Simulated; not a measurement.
# CH4AlCl: molecular dynamics

The plan is to follow the molecule's vibrations and see whether its bonds hold. The start is relaxed first. Runs: 150 steps of 0.25 fs under a Langevin thermostat, set from 400 K to 1200 K by a schedule; 150 steps of 0.25 fs under a Langevin thermostat at 3000 K.

All numbers below are computed with an electronic-structure code (RKS B3LYP-D4/def2-SVP).

### Step 1. The system as given

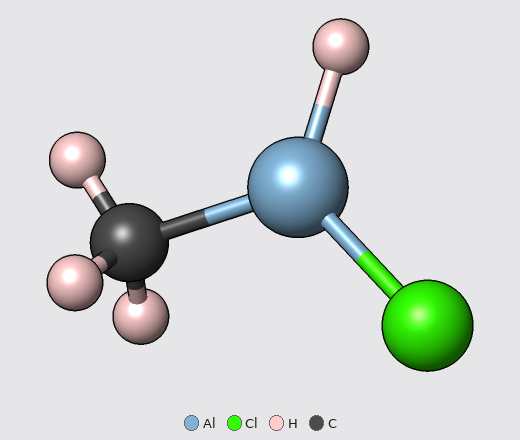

Start, viewed from a chosen angle; aluminium light blue, chlorine green, hydrogen pink, carbon dark grey.

Structure file:

```xyz
7

Al    0.0000    0.0000    0.0000
Cl    0.0000    0.0000    2.2300
H     1.3510    0.0000   -0.7800
C    -1.7060    0.0000   -0.9850
H    -2.2662   -0.9305   -0.7558
H    -2.3102    0.8797   -0.6796
H    -1.5043    0.0508   -2.0753
```

### Step 2. Relaxing the start

The input, input.yaml:

```yaml
crystal:
  periodic: [false, false, false]
  atoms:
    - { symbol: Al, position_ang: [0.0, 0.0, 0.0] }
    - { symbol: Cl, position_ang: [0.0, 0.0, 2.23] }
    - { symbol: H, position_ang: [1.351, 0.0, -0.78] }
    - { symbol: C, position_ang: [-1.706, 0.0, -0.985] }
    - { symbol: H, position_ang: [-2.2662, -0.9305, -0.7558] }
    - { symbol: H, position_ang: [-2.3102, 0.8797, -0.6796] }
    - { symbol: H, position_ang: [-1.5043, 0.0508, -2.0753] }
basis:
  gaussian: { orbitals: def2-SVP }
hamiltonian:
  xc: b3lyp
  dispersion: d4
relax:
  f_tol: 0.02
  max_steps: 40
```

Run with:

```sh
$ dft run input.yaml --threads 1 --pin off --max-ram 2048MiB --backend cpu --events-out ev --progress --plain --runs-dir out
```

Output, shortened:

```text
Warning: RAYON_NUM_THREADS=1 ignored (pool sized by the plan → 1); use --threads N
[...]
Functional definition: B3LYP
[...]
723 factors; integrals over basis functions are off by at most 4.3e-4 eV
[...]
mean field -20217.89064317 eV, -742.9937769579 hartree, gradient 6.7e-5 eV, S^2 0.000000; 0 other end points of the search recorded, 0 dependent functions left out
[...]
reference -20217.89087546 eV, -742.9937854947 hartree; 20, 20 occupied and 50, 50 virtual orbitals, 723 factors
relax step   1: F+E_penalty+E_count = -20218.06686835 eV  Δ(F+E_penalty+E_count) = +0.000e0 eV  max|allowed force component| = 1.445e0 eV/Å  Δτ_max = 0.0000 Å  (24 SCF iters, accepted)
[...]
relax step   4: F+E_penalty+E_count = -20218.18830272 eV  Δ(F+E_penalty+E_count) = -4.016e-4 eV  max|allowed force component| = 2.845e-2 eV/Å  Δτ_max = 0.0099 Å  (21 SCF iters, accepted)
[...]
relax step   5: F+E_penalty+E_count = -20218.18838466 eV  Δ(F+E_penalty+E_count) = -8.194e-5 eV  max|allowed force component| = 1.767e-2 eV/Å  Δτ_max = 0.0078 Å  (21 SCF iters, accepted)
723 factors; integrals over basis functions are off by at most 4.0e-4 eV
mean field -20218.00783102 eV, -742.9980835321 hartree, gradient 2.3e-5 eV, S^2 0.000000; 1 other end points of the search recorded, 0 dependent functions left out
[...]
reference -20218.00806159 eV, -742.9980920053 hartree; 20, 20 occupied and 50, 50 virtual orbitals, 723 factors
Total energy: -20218.18861523 eV, -743.0047272292 hartree
Atom 0 at     0.005884     0.001199    -0.019576 Å, force     0.005082     0.000058    -0.010054 eV/Å
Atom 1 at    -0.027631     0.001183     2.100371 Å, force    -0.003174     0.000283    -0.002600 eV/Å
Atom 2 at     1.434378    -0.004203    -0.690658 Å, force     0.001429    -0.000123     0.003787 eV/Å
Atom 3 at    -1.692557     0.002636    -0.972028 Å, force    -0.017671    -0.000957     0.017556 eV/Å
Atom 4 at    -2.270472    -0.909078    -0.737758 Å, force     0.004916     0.004186    -0.003162 eV/Å
Atom 5 at    -2.319319     0.856543    -0.660422 Å, force     0.005198    -0.003746    -0.002766 eV/Å
Atom 6 at    -1.565984     0.051719    -2.065629 Å, force     0.004219     0.000298    -0.002761 eV/Å
Dipole moment:    -0.148846     0.000042    -0.331962 e Å
```

Run time: 10 s. Hardware: 1 thread of Arm Neoverse V2, shared host; peak memory 0.13 GiB.

Step by step:

```csv
step,energy from step 1 (eV),largest force component (eV/Å)
1,0.0000,1.4451
2,-0.1109,0.3761
3,-0.1210,0.0856
4,-0.1214,0.0285
5,-0.1215,0.0177
```

Step 1 is the start.

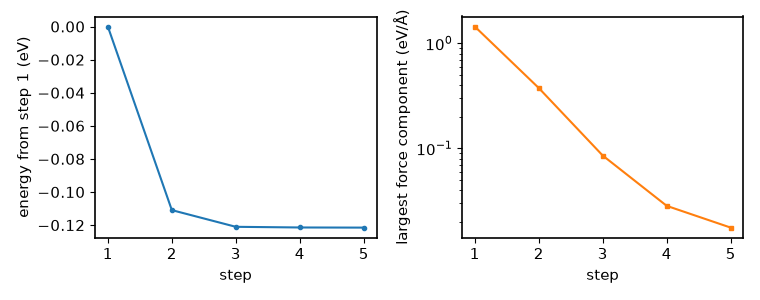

Energy and largest force along the relaxation.

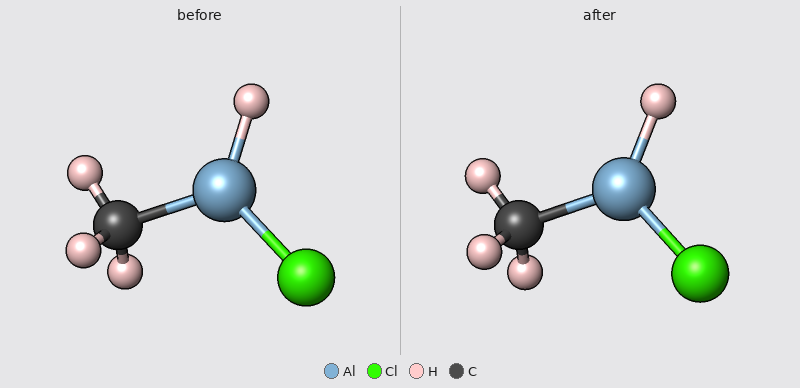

Before and after, at one scale.

After: Bond lengths: Al1–Cl2 2.120 Å, Al1–H3 1.578 Å, Al1–C4 1.947 Å, C4–H5 1.105 Å, C4–H6 1.104 Å, C4–H7 1.102 Å. Angles: Cl2–Al1–H3 116.1°, Cl2–Al1–C4 118.4°, H3–Al1–C4 125.6°, Al1–C4–H5 110.6°, Al1–C4–H6 111.0°, Al1–C4–H7 112.7°, H5–C4–H6 106.3°, H5–C4–H7 107.9°, H6–C4–H7 108.1°.

### Step 3. Run 1

150 steps of 0.25 fs under a Langevin thermostat, set from 400 K to 1200 K by a schedule, from the relaxed start.

The input, input.yaml:

```yaml
crystal:
  periodic: [false, false, false]
  atoms:
    - { symbol: Al, position_ang: [0.005884, 0.001199, -0.019576] }
    - { symbol: Cl, position_ang: [-0.027631, 0.001183, 2.100371] }
    - { symbol: H, position_ang: [1.434378, -0.004203, -0.690658] }
    - { symbol: C, position_ang: [-1.692557, 0.002636, -0.972028] }
    - { symbol: H, position_ang: [-2.270472, -0.909078, -0.737758] }
    - { symbol: H, position_ang: [-2.319319, 0.856543, -0.660422] }
    - { symbol: H, position_ang: [-1.565984, 0.051719, -2.065629] }
basis:
  gaussian: { orbitals: def2-SVP }
hamiltonian:
  xc: b3lyp
  dispersion: d4
md:
  timestep: 0.25
  n_steps: 150
  ensemble: nvt_langevin
  temperature: 400.0
  initial_velocities: maxwell_boltzmann
  seed: 823495
  friction: 0.02
  temperature_schedule:
    - { n_steps: 37, end_temperature: 400.0 }
    - { n_steps: 113, end_temperature: 1200.0 }
```

Run with:

```sh
$ dft run input.yaml --threads 1 --pin off --max-ram 2048MiB --backend cpu --events-out ev --progress --plain --runs-dir out
```

Output, shortened:

```text
Warning: RAYON_NUM_THREADS=1 ignored (pool sized by the plan → 1); use --threads N
[...]
[... 1 set-up line as earlier in the session ...]
[...]
721 factors; integrals over basis functions are off by at most 4.1e-4 eV
[...]
mean field -20218.00783376 eV, -742.9980836328 hartree, gradient 6.4e-5 eV, S^2 0.000000; 0 other end points of the search recorded, 0 dependent functions left out
[...]
reference -20218.00806430 eV, -742.9980921049 hartree; 20, 20 occupied and 50, 50 virtual orbitals, 721 factors
md step     0: t =     0.00 fs  T =   342.9 K (target 400.0 K)  F+E_penalty+E_count = -20218.18838739 eV  E_kin = 0.310224 eV  (24 SCF iters)
[...]
md step    18: t =     4.50 fs  T =   268.3 K (target 400.0 K)  F+E_penalty+E_count = -20218.14243949 eV  E_kin = 0.242729 eV  (22 SCF iters)
[...]
md step    36: t =     9.00 fs  T =   252.8 K (target 400.0 K)  F+E_penalty+E_count = -20218.12926734 eV  E_kin = 0.228760 eV  (22 SCF iters)
[...]
md step    54: t =    13.50 fs  T =   211.8 K (target 516.8 K)  F+E_penalty+E_count = -20218.08686115 eV  E_kin = 0.191598 eV  (22 SCF iters)
[...]
md step    72: t =    18.00 fs  T =   305.1 K (target 644.2 K)  F+E_penalty+E_count = -20218.10395981 eV  E_kin = 0.276085 eV  (22 SCF iters)
md step    73: t =    18.25 fs  T =   313.7 K (target 651.3 K)  F+E_penalty+E_count = -20218.11192247 eV  E_kin = 0.283825 eV  (22 SCF iters)
md step    74: t =    18.50 fs  T =   296.3 K (target 658.4 K)  F+E_penalty+E_count = -20218.12051714 eV  E_kin = 0.268128 eV  (21 SCF iters)
```

### Step 4. The output, continued: dynamics from the start

The log, continued, shortened:

```text
md step    75: t =    18.75 fs  T =   301.0 K (target 665.5 K)  F+E_penalty+E_count = -20218.12805337 eV  E_kin = 0.272381 eV  (22 SCF iters)
[...]
md step    94: t =    23.50 fs  T =   329.9 K (target 800.0 K)  F+E_penalty+E_count = -20218.10106390 eV  E_kin = 0.298521 eV  (22 SCF iters)
[...]
md step   113: t =    28.25 fs  T =   312.4 K (target 934.5 K)  F+E_penalty+E_count = -20218.09866904 eV  E_kin = 0.282625 eV  (22 SCF iters)
[...]
md step   132: t =    33.00 fs  T =   415.9 K (target 1069.0 K)  F+E_penalty+E_count = -20218.08249434 eV  E_kin = 0.376329 eV  (23 SCF iters)
[...]
md step   149: t =    37.25 fs  T =   266.6 K (target 1189.4 K)  F+E_penalty+E_count = -20217.95990871 eV  E_kin = 0.241184 eV  (21 SCF iters)
[...]
md step   150: t =    37.50 fs  T =   292.0 K (target 1196.5 K)  F+E_penalty+E_count = -20217.95319388 eV  E_kin = 0.264251 eV  (25 SCF iters)
Total energy: -20217.95341989 eV, -742.9960839600 hartree
Atom 0 at     0.080235     0.088455     0.077746 Å, force     0.547313     0.276882    -1.527487 eV/Å
Atom 1 at    -0.134339     0.067639     2.115846 Å, force    -0.022108    -0.020403     1.160350 eV/Å
Atom 2 at     1.472660     0.230468    -0.667010 Å, force     0.152407    -0.001426     0.377158 eV/Å
Atom 3 at    -1.443433    -0.148133    -1.051416 Å, force    -1.432778     1.527113    -0.380995 eV/Å
Atom 4 at    -1.567305    -1.210889    -1.187318 Å, force    -0.114731    -0.923801    -0.494051 eV/Å
Atom 5 at    -2.387445     0.179523    -0.579202 Å, force     0.022769    -0.201605     0.529229 eV/Å
Atom 6 at    -1.573044     0.405585    -2.023389 Å, force     0.847128    -0.656760     0.335796 eV/Å
Dipole moment:    -0.124332    -0.018288    -0.176054 e Å
```

It took 4.1 min on 1 thread of Arm Neoverse V2, shared host; peak memory 0.12 GiB.

### Step 5. What the atoms did

The trajectory, every 6 steps (energies from step 0):

```csv
time (fs),T (K),potential energy change (meV/atom)
0.0,343,0.0
1.5,348,2.5
3.0,285,6.3
4.5,268,6.6
6.0,237,6.9
7.5,259,8.7
9.0,253,8.4
10.5,223,8.5
12.0,218,12.0
13.5,212,14.5
15.0,258,14.8
16.5,258,14.7
18.0,305,12.1
19.5,261,6.2
21.0,345,6.6
22.5,343,9.7
24.0,325,13.8
25.5,293,15.4
27.0,313,16.0
28.5,336,12.2
30.0,293,10.6
31.5,405,12.1
33.0,416,15.1
34.5,345,21.9
36.0,270,28.9
37.5,292,33.6
```

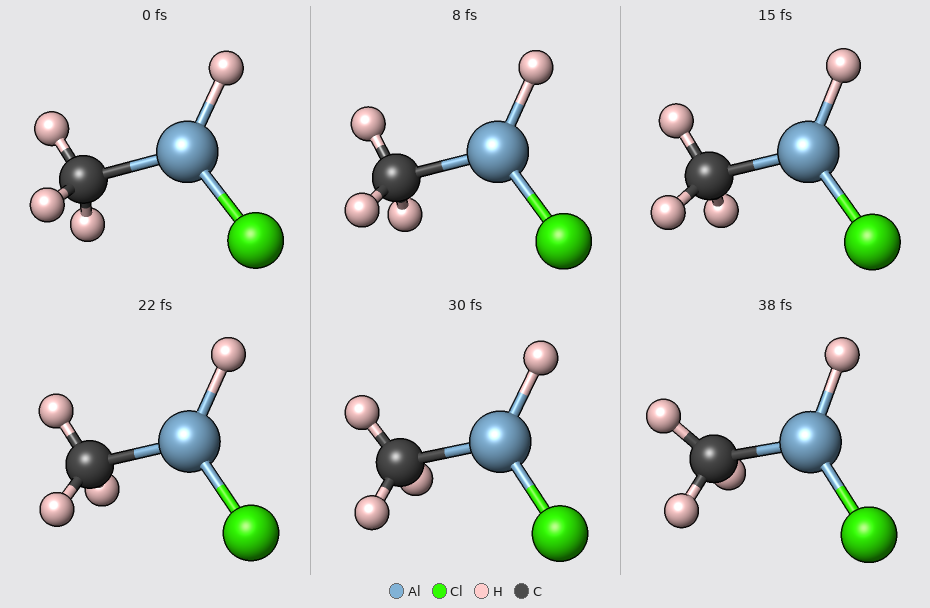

Six frames of the run, seen from a chosen angle. Sticks join atoms within a bonding distance in each frame.

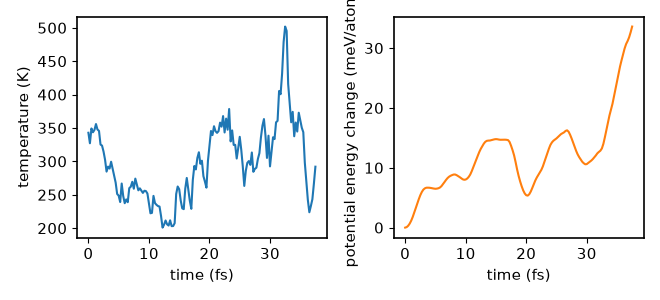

Time series of the run, each on its own scale.

[end of part 1 of 2]
